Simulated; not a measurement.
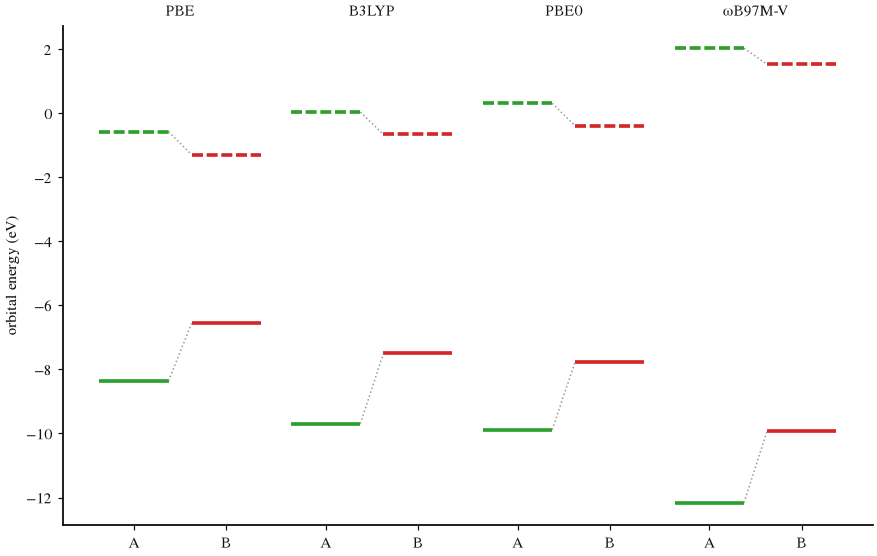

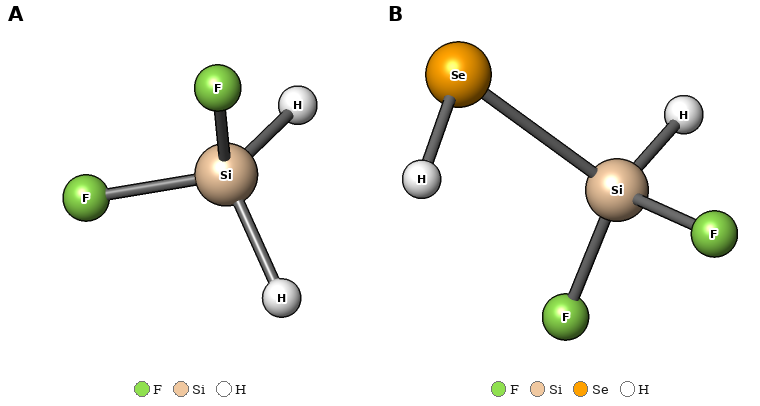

One change: A, SiH₂F₂ (SMILES F[SiH2]F), becomes B, SiH₂SeF₂ (SMILES F[SiH](F)[SeH]). H on Si is replaced by SeH. HOMO (solid) and LUMO (dashed) computed in def2-TZVPP at PBE0-D4/def2-TZVP geometries, both minima by their frequencies, gas phase. Empty levels above zero depend strongly on the basis.

What does the change do to HOMO and LUMO?

PBE: the HOMO rises by 1.80 eV, the LUMO falls by 0.72 eV, and the separation goes from 7.78 to 5.27 eV. B3LYP: the HOMO rises by 2.20 eV, the LUMO falls by 0.70 eV, and the separation goes from 9.73 to 6.84 eV. PBE0: the HOMO rises by 2.12 eV, the LUMO falls by 0.70 eV, and the separation goes from 10.19 to 7.36 eV. ωB97M-V: the HOMO rises by 2.23 eV, the LUMO falls by 0.50 eV, and the separation goes from 14.19 to 11.46 eV.

Do the functionals agree on the effect?

They agree on the direction for both levels; the HOMO shift lies between 1.80 and 2.23 eV and the LUMO shift between −0.72 and −0.50 eV, while the separations themselves differ by up to 6.4 eV between functionals.
